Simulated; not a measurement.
# WS₂O₂ (charge −2): geometry relaxation

WS₂O₂, charge −2, computed with RKS PBE0-D4/def2-SVPD.

Figures and captions count atoms from 1; the log counts them from 0 in places.

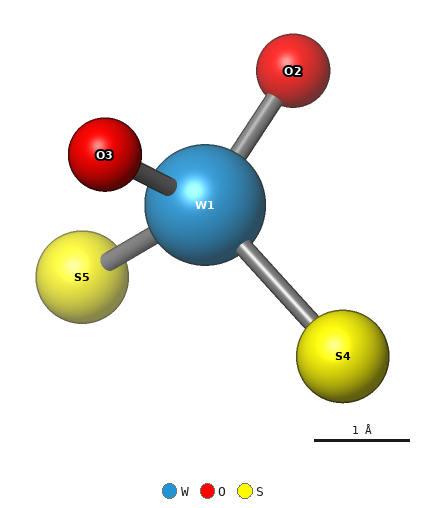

Fig. 1: The input geometry (ball-and-stick view, seen at a tilt; atoms are numbered from 1 in the order of the input). Sticks mark near contacts. Bond lengths as drawn: O–W 1.78 Å and S–W 2.29 Å.

Key numbers

| quantity | value |
| --- | --- |
| outcome | converged |
| total energy | −27575.1278 eV |
| mean-field energy | −27574.9159 eV |
| largest force (length of the vector) at the end | 0.001 eV/Å |
| hardware | 1 thread of Intel Xeon (Granite Rapids), 16 GiB of memory available, shared host |
| wall time | 31 s |
| peak memory | 0.37 GiB |

The input
```yaml
crystal:
  periodic: [false, false, false]
  atoms:
    - { symbol: W, position_ang: [0.072507, -0.000271, 0.050644] }
    - { symbol: O, position_ang: [0.113947, -0.016098, 1.825109] }
    - { symbol: O, position_ang: [1.75277, 0.007712, -0.521493] }
    - { symbol: S, position_ang: [-0.97288, 1.911471, -0.660378] }
    - { symbol: S, position_ang: [-0.966345, -1.902815, -0.693883] }
total_charge: -2
basis:
  gaussian: { orbitals: def2-SVPD }
hamiltonian:
  xc: pbe0
  dispersion: d4
output:
  forces: true
relax:
  f_tol: 0.003
  max_steps: 120
```

Run as:
```bash
dft run input.yaml --threads 1 --pin off --max-ram 2560MiB --backend cpu --events-out ev --progress --plain --runs-dir out
```

What the program printed
```
The last accepted step is kept in [file] (removed where the run ends without a failure and the disk answers)
Engine: dft, x86_64-unknown-linux-gnu
Functional definition: PBE0
  parameter a = 0.25
  parameter kappa = 0.804
  parameter beta = 0.06672455060314922
  exchange = (1 - a)*pbe_x(kappa = kappa, mu = beta*pi^2/3) + a*exact_x
  correlation = pbe_c(beta = beta)
1339 factors; integrals over basis functions are off by at most 2.7e-4 eV
mean field evaluation 1: about -27561.5991 eV, gradient 7.0e1 eV
mean field evaluation 2: about -27416.6894 eV, gradient 2.6e2 eV
mean field evaluation 4: about -27572.3979 eV, gradient 3.1e1 eV
mean field evaluation 8: about -27574.8065 eV, gradient 3.5e-1 eV
mean field evaluation 16: about -27574.8842 eV, gradient 1.5e-3 eV
mean field -27574.88424811 eV, -1013.3583051901 hartree, gradient 1.8e-5 eV, S^2 0.000000; 0 other end points of the search recorded, 0 dependent functions left out
the calculation of the forces begins
reference -27574.88427679 eV, -1013.3583062441 hartree; 32, 32 occupied and 103, 103 virtual orbitals, 1339 factors
relax step   1: F+E_penalty+E_count = -27575.09402053 eV  Δ(F+E_penalty+E_count) = +0.000e0 eV  max|allowed force component| = 1.110e0 eV/Å  Δτ_max = 0.0000 Å  (33 SCF iters, accepted)
these checks for a lower state are left out or cut short: starts, cluster_reference, orbital_swaps, neighbouring_geometries, increment
1339 factors; integrals over basis functions are off by at most 2.9e-4 eV
mean field -27574.91088756 eV, -1013.3592841720 hartree, gradient 1.3e-5 eV, S^2 0.000000; 0 other end points of the search recorded, 0 dependent functions left out
the calculation of the forces begins
reference -27574.91091629 eV, -1013.3592852277 hartree; 32, 32 occupied and 103, 103 virtual orbitals, 1339 factors
relax step   2: F+E_penalty+E_count = -27575.12376165 eV  Δ(F+E_penalty+E_count) = -2.974e-2 eV  max|allowed force component| = 2.335e-1 eV/Å  Δτ_max = 0.0338 Å  (34 SCF iters, accepted)
these checks for a lower state are left out or cut short: starts, cluster_reference, orbital_swaps, neighbouring_geometries, increment
1339 factors; integrals over basis functions are off by at most 2.9e-4 eV
mean field evaluation 32: about -27574.9156 eV, gradient 2.8e-4 eV
mean field -27574.91555235 eV, -1013.3594555998 hartree, gradient 1.1e-5 eV, S^2 0.000000; 0 other end points of the search recorded, 0 dependent functions left out
the calculation of the forces begins
reference -27574.91558110 eV, -1013.3594566564 hartree; 32, 32 occupied and 103, 103 virtual orbitals, 1339 factors
relax step   3: F+E_penalty+E_count = -27575.12754811 eV  Δ(F+E_penalty+E_count) = -3.786e-3 eV  max|allowed force component| = 8.274e-2 eV/Å  Δτ_max = 0.0144 Å  (36 SCF iters, accepted)
these checks for a lower state are left out or cut short: starts, cluster_reference, orbital_swaps, neighbouring_geometries, increment
1339 factors; integrals over basis functions are off by at most 2.9e-4 eV
mean field -27574.91530456 eV, -1013.3594464935 hartree, gradient 2.1e-5 eV, S^2 0.000000; 0 other end points of the search recorded, 0 dependent functions left out
the calculation of the forces begins
reference -27574.91533333 eV, -1013.3594475509 hartree; 32, 32 occupied and 103, 103 virtual orbitals, 1339 factors
relax step   4: F+E_penalty+E_count = -27575.12714180 eV  Δ(F+E_penalty+E_count) = +4.063e-4 eV  max|allowed force component| = 1.132e-1 eV/Å  Δτ_max = 0.0066 Å  (36 SCF iters, rejected (line search))
these checks for a lower state are left out or cut short: starts, cluster_reference, orbital_swaps, neighbouring_geometries, increment
1339 factors; integrals over basis functions are off by at most 2.9e-4 eV
mean field -27574.91583098 eV, -1013.3594658393 hartree, gradient 1.7e-5 eV, S^2 0.000000; 0 other end points of the search recorded, 0 dependent functions left out
the calculation of the forces begins
reference -27574.91585975 eV, -1013.3594668965 hartree; 32, 32 occupied and 103, 103 virtual orbitals, 1339 factors
relax step   5: F+E_penalty+E_count = -27575.12772878 eV  Δ(F+E_penalty+E_count) = -1.807e-4 eV  max|allowed force component| = 1.076e-3 eV/Å  Δτ_max = 0.0030 Å  (36 SCF iters, accepted)
1339 factors; integrals over basis functions are off by at most 2.9e-4 eV
mean field evaluation 64: about -27574.9158 eV, gradient 1.4e-2 eV
```

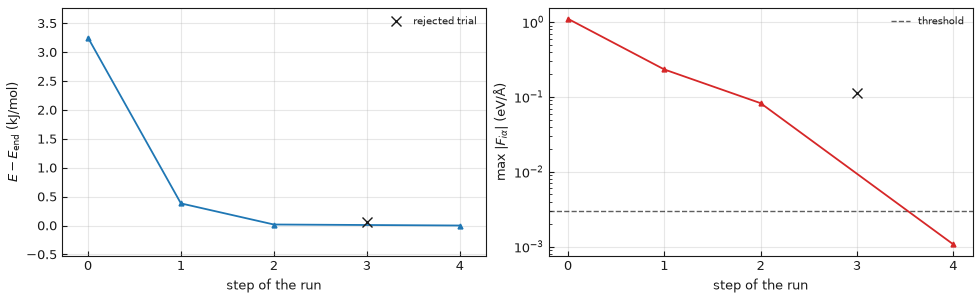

Fig. 2: Progress of the relaxation, step by step (the first geometry is step 0 here and step 1 in the log).

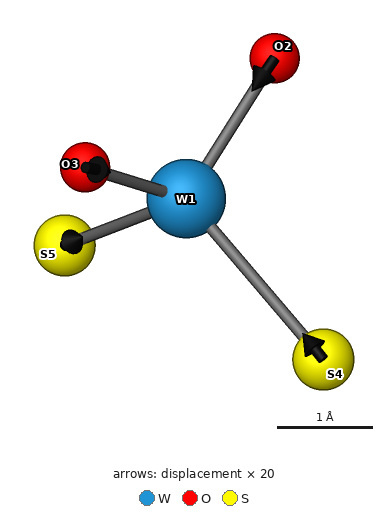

Fig. 3: The starting structure with the displacements as black arrows, magnified 20 times (ball-and-stick view, seen at a tilt). The two geometries are laid on each other by the best rigid fit. The largest moves after the best rigid fit, 0.022 Å, are those of O2 and O3. Largest moves by element: O 0.022 Å, S 0.018 Å, W 0.002 Å. Distances before and after: W1–O2 1.775 → 1.752 Å, W1–S4 2.292 → 2.275 Å. After 4 geometry steps the energy has fallen by 3.25 kJ/mol. The largest force component goes from 1.1 to 0.0011 eV/Å. The line search rejected the trial step at point 3 (counted from 0) and went back. (Atoms are counted from 1 in the order of the input.)

```
mean field -27574.91583098 eV, -1013.3594658393 hartree, gradient 1.7e-5 eV, S^2 0.000000; 1 other end points of the search recorded, 0 dependent functions left out
the calculation of the forces begins
reference -27574.91585975 eV, -1013.3594668965 hartree; 32, 32 occupied and 103, 103 virtual orbitals, 1339 factors
Total energy: -27575.12775755 eV, -1013.3672539971 hartree
Atom 0 at     0.074063    -0.000327     0.051721 Å, force     0.000272     0.000018     0.000185 eV/Å
Atom 1 at     0.114913    -0.015777     1.803004 Å, force     0.000120     0.000126    -0.000717 eV/Å
Atom 2 at     1.732364     0.007509    -0.512970 Å, force    -0.000644    -0.000046     0.000361 eV/Å
Atom 3 at    -0.963900     1.896704    -0.654157 Å, force     0.000133     0.000978     0.000175 eV/Å
Atom 4 at    -0.957441    -1.888110    -0.687598 Å, force     0.000118    -0.001076    -0.000004 eV/Å
Dipole moment:     0.424634    -0.001908     0.296540 e Å
```

Trajectory as extended XYZ (Å, eV, eV/Å), 5 frames, from step=1 to step=5
```
5
Properties=species:S:1:pos:R:3:forces:R:3 step=1 energy=-27575.09402
W     0.0725   -0.0003    0.0506    0.7272  -0.0046   0.5077
O     0.1139   -0.0161    1.8251   -0.0414   0.0107  -1.1096
O     1.7528    0.0077   -0.5215   -1.0560  -0.0050   0.3433
S    -0.9729    1.9115   -0.6604    0.1855  -0.3611   0.1265
S    -0.9663   -1.9028   -0.6939    0.1846   0.3599   0.1321
5
Properties=species:S:1:pos:R:3:forces:R:3 step=2 energy=-27575.12376
W     0.0754   -0.0006    0.0527    0.1259   0.0049   0.0882
O     0.1107   -0.0152    1.8041    0.0255  -0.0040   0.0733
O     1.7320    0.0074   -0.5173    0.0777  -0.0002  -0.0014
S    -0.9623    1.8802   -0.6528   -0.1146   0.2328  -0.0791
S    -0.9558   -1.8719   -0.6867   -0.1143  -0.2335  -0.0809
5
Properties=species:S:1:pos:R:3:forces:R:3 step=3 energy=-27575.12755
W     0.0739    0.0004    0.0516    0.0827  -0.0160   0.0576
O     0.1141   -0.0170    1.8043    0.0005   0.0084  -0.0531
O     1.7333    0.0075   -0.5142   -0.0497   0.0028   0.0189
S    -0.9641    1.8944   -0.6548   -0.0167   0.0356  -0.0091
S    -0.9572   -1.8852   -0.6869   -0.0168  -0.0307  -0.0142
5
Properties=species:S:1:pos:R:3:forces:R:3 step=4 energy=-27575.12714 accepted=F
W     0.0773   -0.0039    0.0539   -0.1132   0.1086  -0.0780
O     0.1161   -0.0120    1.8047    0.0109  -0.0300   0.0206
O     1.7344    0.0085   -0.5124    0.0233  -0.0189   0.0029
S    -0.9664    1.8944   -0.6547    0.0472  -0.0676   0.0272
S    -0.9614   -1.8871   -0.6916    0.0318   0.0080   0.0273
5
Properties=species:S:1:pos:R:3:forces:R:3 step=5 energy=-27575.12773
W     0.0741   -0.0003    0.0517    0.0003   0.0000   0.0002
O     0.1149   -0.0158    1.8030    0.0001   0.0001  -0.0007
O     1.7324    0.0075   -0.5130   -0.0006   0.0000   0.0004
S    -0.9639    1.8967   -0.6542    0.0001   0.0010   0.0002
S    -0.9574   -1.8881   -0.6876    0.0001  -0.0011   0.0000
```
